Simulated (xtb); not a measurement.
**Frequency calculation of C₂H₅NSi**

- system: C₂H₅NSi, SMILES C[SiH2]C#N
- method: GFN-FF, ALPB solvent benzene (xtb 6.7.1 later snapshot)

The geometry was optimised with GFN-FF/ALPB(benzene).

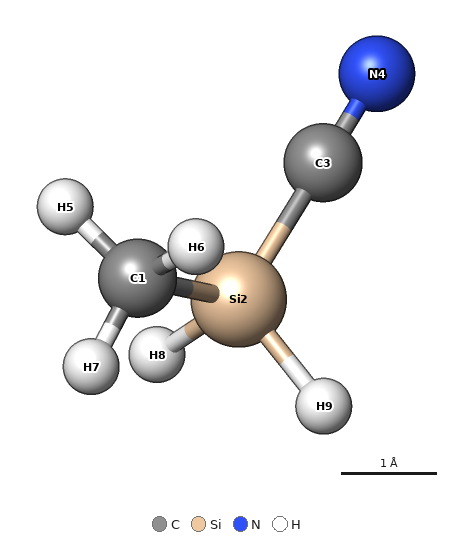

*The input geometry (ball-and-stick view, seen at a tilt; atoms are numbered from 1 in the order of the input).*

Results in brief

```json
{"quantity": "outcome", "value": "converged"}
{"quantity": "total energy", "value": "−1.425854 hartree"}
{"quantity": "dispersion energy", "value": "−0.003667 hartree"}
{"quantity": "solvation energy", "value": "−0.010872 hartree"}
{"quantity": "zero-point energy", "value": "0.058041 hartree"}
{"quantity": "dipole moment", "value": "5.56 D"}
{"quantity": "wavenumbers, lowest and highest", "value": "94 and 3043 cm⁻¹"}
{"quantity": "hardware", "value": "1 thread of Arm Neoverse V2, 112 GiB of memory available, shared host"}
{"quantity": "peak memory", "value": "0.073 GiB"}
```

The input (struc.xyz)
```
9
C2H5NSi
C     -0.70220300     0.93847600    -0.49253700
Si    -0.01612200    -0.54186100     0.43040100
C      1.70368900    -0.95617800     0.14337800
N      2.81353400    -1.21125800    -0.05086700
H     -0.61952700     0.77651600    -1.56390300
H     -0.13668300     1.82963800    -0.23382400
H     -1.74725800     1.10354200    -0.24383800
H     -0.90870000    -1.66524800     0.14561000
H     -0.29843000    -0.31992700     1.84837800
```

File input.inp
```
$chrg 0
$spin 0
$end
```

Run as:
```bash
xtb struc.xyz --alpb benzene --hess --gfnff --input input.inp | tee out.txt
```

The program's output
```
* xtb version 6.7.1
   ID    Z sym.   atoms
    1    6 C      1, 3
    2   14 Si     2
    3    7 N      4
    4    1 H      5-9

           -------------------------------------------------
          |                Calculation Setup                |
           -------------------------------------------------

          program call               : xtb struc.xyz --alpb benzene --hess --gfnff --input input.inp
          coordinate file            : struc.xyz
          omp threads                :                     1

          ==================== Thresholds ====================
          CN  :   150.00000
          rep :   500.00000
          disp:  2500.00000
          HB1 :   250.00000
          HB2 :   450.00000

          Pauling EN used:
          Z : 1  EN :  2.20
          Z : 6  EN :  2.55
          Z : 7  EN :  3.04
          Z :14  EN :  1.90
          electric field strengths (au): 0.000

           -------------------------------------------------
          |           Force Field Initialization            |
           -------------------------------------------------

          distances ...
          ----------------------------------------
          generating topology and atomic info file ...
          pair mat ...
          computing topology distances matrix with Floyd-Warshall algo ...
          making topology EEQ charges ...
          #fragments for EEQ constrain: 1
          ----------------------------------------
          generating topology and atomic info file ...
          pair mat ...
          computing topology distances matrix with Floyd-Warshall algo ...
          making topology EEQ charges ...
          #fragments for EEQ constrain: 1
          rings ...
          # BATM   30
          # H in HB   2

  atom   neighbors  erfCN metchar sp-hybrid imet pi  qest     coordinates
    1  C       4    3.48   0.00         3    0    0  -0.077   -1.326971    1.773463   -0.930760
    2  Si      4    3.47   0.03         3    0    0   0.104   -0.030466   -1.023969    0.813340
    3  C       2    1.92   0.00         1    0    1   0.057    3.219506   -1.806915    0.270945
    4  N       1    0.98   0.00         1    0    1  -0.293    5.316809   -2.288946   -0.096125
    5  H       1    0.97   0.00         0    0    0   0.053   -1.170736    1.467403   -2.955348
    6  H       1    0.97   0.00         0    0    0   0.053   -0.258293    3.457515   -0.441863
    7  H       1    0.97   0.00         0    0    0   0.053   -3.301839    2.085392   -0.460787
    8  H       1    0.96   0.01         0    0    0   0.024   -1.717194   -3.146863    0.275163
    9  H       1    0.96   0.01         0    0    0   0.024   -0.563951   -0.604574    3.492928

          #atoms :   9
          #bonds :   8
          #angl  :   13
          #tors  :   9
          #nmol  :   1
          #optfrag :   1
           -------------------------------------------------
          |                   G F N - F F                   |
          |          A general generic force-field          |
          |                  Version 1.0.3                  |
           -------------------------------------------------
      * Solvation model:               ALPB
        Solvent                        benzene
        Parameter file                 internal GFN-FF/ALPB
        Dielectric constant                7.0000E+00
        Reference state                gsolv [1 M gas/solution]
        Free energy shift                  3.7693E-03 Eh       2.3652E+00 kcal/mol
        Temperature                        2.9815E+02 K
        Density                            8.6700E-01 kg/L
        Solvent mass                       7.8110E+01 g/mol
        Interaction kernel             P16
        Born radius scaling (c1)           1.8034E+00
        Born radii integrator          GBOBC
        Born offset                        0.0000E+00 a0       0.0000E+00 AA
        H-bond correction              false
        Ion screening                  false
        Surface tension                    1.0000E-05 Eh       1.5569E+01 dyn/cm
        Grid points                               230 per atom
          Number of HB bonds (bound hydrogen)     4
          Number of HB bonds (unbound hydrogen)   2
          Number of XB bonds                      0

 E+G (total)                   0 d,  0 h,  0 min,  0.000 sec
 distance/D3 list               ...        0 min,  0.000 sec (  0.570%)
 non bonded repulsion           ...        0 min,  0.000 sec (  3.058%)
 dCN                            ...        0 min,  0.000 sec (  1.738%)
 EEQ energy and q               ...        0 min,  0.000 sec (  8.591%)
 D3                             ...        0 min,  0.000 sec (  5.377%)
 EEQ gradient                   ...        0 min,  0.000 sec (  6.294%)
 bonds                          ...        0 min,  0.000 sec (  5.007%)
 bend and torsion               ...        0 min,  0.000 sec (  6.587%)
 bonded ATM                     ...        0 min,  0.000 sec (  1.891%)
 HB/XB (incl list setup)        ...        0 min,  0.000 sec ( 11.122%)
 GBSA                           ...        0 min,  0.000 sec ( 48.871%)

         :::::::::::::::::::::::::::::::::::::::::::::::::::::
         ::                     SUMMARY                     ::
         :::::::::::::::::::::::::::::::::::::::::::::::::::::
         :: total energy              -1.425853569782 Eh    ::
         :: total w/o Gsolv           -1.414981860721 Eh    ::
         :: w/o Gsasa/hb/shift        -1.420240606830 Eh    ::
         :: gradient norm              0.000045016973 Eh/a0 ::
         ::.................................................::
         :: bond energy               -1.459839987736 Eh    ::
         :: angle energy               0.010853365388 Eh    ::
         :: torsion energy             0.000011452596 Eh    ::
         :: repulsion energy           0.067449869192 Eh    ::
         :: electrostat energy        -0.029977493024 Eh    ::
         :: dispersion energy         -0.003666847410 Eh    ::
         :: HB energy                  0.000000000000 Eh    ::
         :: XB energy                  0.000000000000 Eh    ::
         :: bonded atm energy          0.000187780274 Eh    ::
         :: external energy            0.000000000000 Eh    ::
         :: -> Gsolv                  -0.010871709061 Eh    ::
         ::    -> Gborn               -0.005258746109 Eh    ::
         ::    -> Gsasa               -0.009382219938 Eh    ::
         ::    -> Ghb                  0.000000000000 Eh    ::
         ::    -> Gshift               0.003769256986 Eh    ::
         :: add. restraining           0.000000000000 Eh    ::
         :: total charge               0.000000000000 e     ::
         :::::::::::::::::::::::::::::::::::::::::::::::::::::

           -------------------------------------------------
          |                Numerical Hessian                |
           -------------------------------------------------
step length          :   0.00500
SCC accuracy         :   0.30000
Hessian scale factor :   1.00000
frozen atoms in %    :   0.00000    0
RMS gradient         :   0.00005
estimated CPU  time      0.00 min

writing file <hessian>, containing the non-mass-weighted Hessian matrix in atomic units (Eₕ/Bohr²).

 projected vibrational frequencies (cm⁻¹)
eigval :       -0.00    -0.00     0.00     0.00     0.00     0.00
eigval :       94.01   104.73   201.28   265.55   284.27   508.18
eigval :      575.23   599.44   624.44   627.20   686.05   746.32
eigval :     1162.52  1323.89  1328.94  2140.19  2145.88  2256.64
eigval :     2975.09  3042.29  3042.69
           -------------------------------------------------
          |                Property Printout                |
           -------------------------------------------------

molecular dipole:
                 x           y           z       tot (Debye)
Molecule has the following symmetry elements: (sigma)
It seems to be the Cs point group
 q only:       -2.039       0.788       0.106       5.563
           -------------------------------------------------
          |               Frequency Printout                |
           -------------------------------------------------
 projected vibrational frequencies (cm⁻¹)
eigval :       -0.00    -0.00     0.00     0.00     0.00     0.00
eigval :       94.01   104.73   201.28   265.55   284.27   508.18
eigval :      575.23   599.44   624.44   627.20   686.05   746.32
eigval :     1162.52  1323.89  1328.94  2140.19  2145.88  2256.64
eigval :     2975.09  3042.29  3042.69
 reduced masses (amu)
    1:      5.25    2:      5.44    3:      5.27    4:      3.31    5:      7.86    6:      4.64
    7:      1.09    8:      4.36    9:      1.80   10:      9.51   11:      2.74   12:      1.25
   13:      2.20   14:      1.04   15:      1.36   16:      1.16   17:      1.15   18:      3.89
   19:      1.35   20:      1.06   21:      1.06   22:      1.05   23:      1.04   24:     12.76
   25:      1.04   26:      1.11   27:      1.11
 IR intensities (km·mol⁻¹)
    1:      2.37    2:      2.75    3:      3.12    4:      1.81    5:      3.81    6:      2.46
    7:      0.40    8:      3.61    9:      1.43   10:      3.62   11:      4.01   12:      2.49
   13:      0.80   14:      0.34   15:      1.65   16:      0.85   17:      0.44   18:      1.29
   19:      3.33   20:      1.70   21:      2.17   22:      7.48   23:     10.00   24:      0.01
   25:      0.30   26:      0.73   27:      0.86
 Raman intensities (Ä⁴*amu⁻¹)
    1:      0.00    2:      0.00    3:      0.00    4:      0.00    5:      0.00    6:      0.00
    7:      0.00    8:      0.00    9:      0.00   10:      0.00   11:      0.00   12:      0.00
   13:      0.00   14:      0.00   15:      0.00   16:      0.00   17:      0.00   18:      0.00
   19:      0.00   20:      0.00   21:      0.00   22:      0.00   23:      0.00   24:      0.00
   25:      0.00   26:      0.00   27:      0.00
 output can be read by thermo (or use thermo option).
 writing <g98.out> molden fake output.
 recommended (thermochemical) frequency scaling factor: 1.0
           -------------------------------------------------
          |             Thermodynamic Functions             |
           -------------------------------------------------

cs  symmetry found (for desy threshold:  0.10E+00) used in thermo

          ...................................................
          :                      SETUP                      :
          :.................................................:
          :  # frequencies                          21      :
          :  # imaginary freq.                       0      :
          :  linear?                             false      :
          :  only rotor calc.                    false      :
          :  symmetry                               cs      :
          :  rotational number                       1      :
          :  scaling factor                  1.0300000      :
          :  rotor cutoff                   50.0000000 cm⁻¹ :
          :  imag. cutoff                  -20.0000000 cm⁻¹ :
          :.................................................:

    mode    ω/cm⁻¹     T·S(HO)/kcal·mol⁻¹    T·S(FR)/kcal·mol⁻¹   T·S(vib)
   ------------------------------------------------------------------------
       1     96.83    -1.04862 ( 93.36%)    -0.86033 (  6.64%)    -1.03613
       2    107.87    -0.98594 ( 95.59%)    -0.82839 (  4.41%)    -0.97899
       3    207.32    -0.61633 ( 99.66%)    -0.63503 (  0.34%)    -0.61639
       4    273.51    -0.46926 ( 99.89%)    -0.55299 (  0.11%)    -0.46935
       5    292.80    -0.43462 ( 99.92%)    -0.53282 (  0.08%)    -0.43471
   ------------------------------------------------------------------------

   temp. (K)  partition function   enthalpy   heat capacity  entropy
                                   cal/mol     cal/K/mol   cal/K/mol   J/K/mol
 298.15  VIB   26.7                 2461.101     16.121     14.719
         ROT  0.704E+05              888.727      2.981     25.163
         INT  0.188E+07             3349.829     19.102     39.882
         TR   0.184E+26             1481.212      4.968     38.704
         TOT                        4831.0412    24.0697    78.5858   328.8032

       T/K    H(0)-H(T)+PV         H(T)/Eh          T*S/Eh         G(T)/Eh
   ------------------------------------------------------------------------
    298.15    0.769875E-02    0.657393E-01    0.373387E-01    0.284006E-01
   ------------------------------------------------------------------------

         :::::::::::::::::::::::::::::::::::::::::::::::::::::
         ::                  THERMODYNAMIC                  ::
         :::::::::::::::::::::::::::::::::::::::::::::::::::::
         :: total free energy          -1.397452933789 Eh   ::
         ::.................................................::
         :: total energy               -1.425853569356 Eh   ::
         :: zero point energy           0.058040549821 Eh   ::
         :: G(RRHO) w/o ZPVE           -0.029639914254 Eh   ::
         :: G(RRHO) contrib.            0.028400635567 Eh   ::
         :::::::::::::::::::::::::::::::::::::::::::::::::::::

           -------------------------------------------------
          | TOTAL ENERGY               -1.425853569356 Eh   |
          | TOTAL ENTHALPY             -1.360114265324 Eh   |
          | TOTAL FREE ENERGY          -1.397452933789 Eh   |
          | GRADIENT NORM               0.000045018529 Eh/α |
           -------------------------------------------------
########################################################################
[WARNING] Runtime exception occurred
-1- gfnff_setup: Could not read topology file.
########################################################################

------------------------------------------------------------------------
------------------------------------------------------------------------
 total:
 *  cpu-time:     0 d,  0 h,  0 min,  0.007 sec
 * ratio c/w:     1.000 speedup
 SCF:
 *  cpu-time:     0 d,  0 h,  0 min,  0.000 sec
 * ratio c/w:     1.001 speedup
 analytical hessian:
 *  cpu-time:     0 d,  0 h,  0 min,  0.004 sec
 * ratio c/w:     1.000 speedup
```

Standard error
```
normal termination of xtb
```

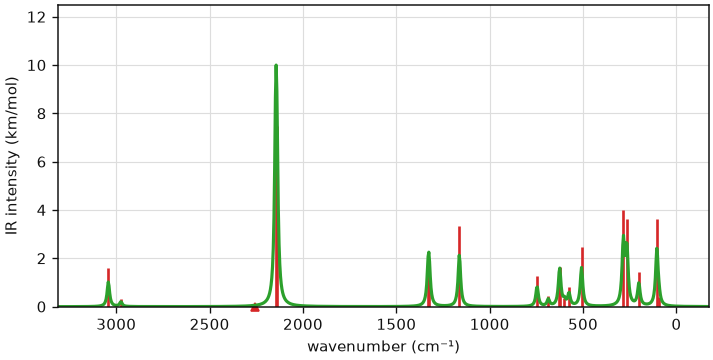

*Harmonic infrared spectrum, unscaled: sticks (degenerate modes added up, dark ones marked on the axis) with a Lorentzian envelope of 16 cm⁻¹ full width, scaled to the tallest stick.*

21 modes from 94 to 3043 cm⁻¹, none imaginary. The strongest line is at 2146 cm⁻¹ (10.0 km/mol).
